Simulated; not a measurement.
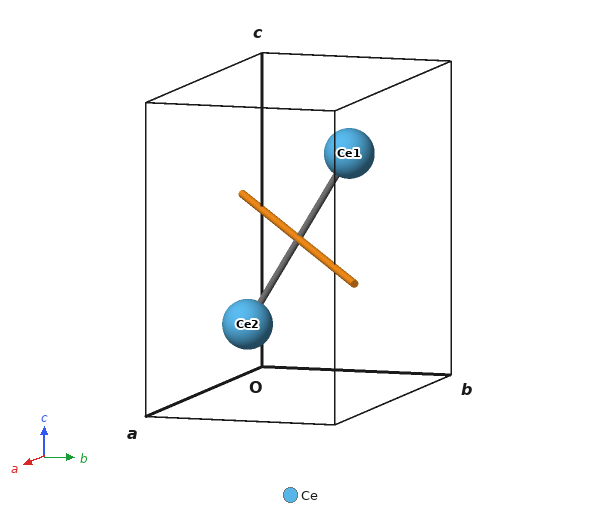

The coloured rod is the axis of a symmetry operation of the crystal. Crystal: Ce, the input geometry of an electronic-structure calculation (not necessarily at equilibrium); the starting structure was generated, so it need not be a known form of this composition. Symmetry computed with spglib at a tolerance of 0.002 Å; standard conventional cell.

a = 3.285 Å, b = 3.285 Å, c = 5.731 Å, α = 90.00°, β = 90.00°, γ = 120.00°.

```
atom       x       y       z
 Ce1  0.3333  0.6667  0.7500
 Ce2  0.6667  0.3333  0.2500
```

Take the operation x, y, z → y, x, −z+1.

Question: What kind of operation is it, and where does it lie?

Answer: It is a 2-fold rotation, about the line along [1 1 0] through (1/2, 1/2, 1/2).

Question: Onto which atom does it carry each atom (up to whole multiples of a, b and c)?

Answer: Ce1 → Ce2, Ce2 → Ce1.

Question: What is the crystal's space group?

Answer: P6₃/mmc (No. 194).

Run time: the run behind this (2 atoms in its input, 2 SCF iterations) took 37 s (wall time) on 2 threads (processor not recorded). The program was a development build.
